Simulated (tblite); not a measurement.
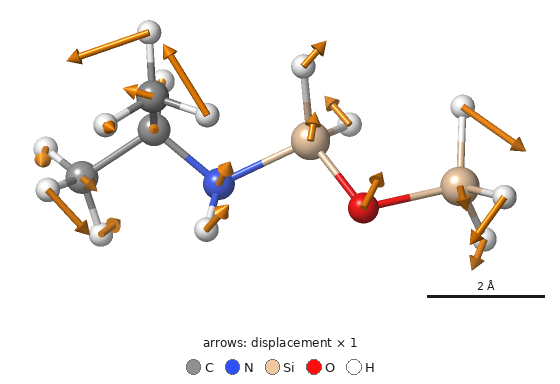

A relaxation of C₃H₁₃NOSi₂. The starting structure is drawn; orange arrows show the displacements, at their true length. The two geometries are superimposed by the best rigid fit.

Style: ball-and-stick. Shown from a free direction.

Method: GFN2-xTB geometry optimisation, gas phase in tblite. 

**What happened in the run?**

An H atom moves most after the best rigid fit: 1.52 Å. By element the largest moves are H 1.52 Å, O 0.88 Å, N 0.61 Å, C 0.54 Å, Si 0.52 Å. Some distances before and after: Si–Si 2.738 → 3.172 Å, O–Si 1.727 → 1.610 Å, O–Si 1.715 → 1.621 Å, N–Si 1.771 → 1.708 Å. Bond angles that change, for instance: Si–O–Si 105.3° → 158.2°, C–N–Si 113.8° → 124.0°, Si–N–H 111.7° → 118.4°. Among other motions, groups turn about C–C by about 50°, C–C by about 45°. Over 166 geometry steps the energy falls by 1.558 eV.

Cost: the GFN2-xTB geometry optimisation behind this (20 atoms in its input) took 1.4 s of wall time on one thread of Arm Neoverse V1, with a peak memory of 0.18 GiB. The host was shared, so the time is rough.
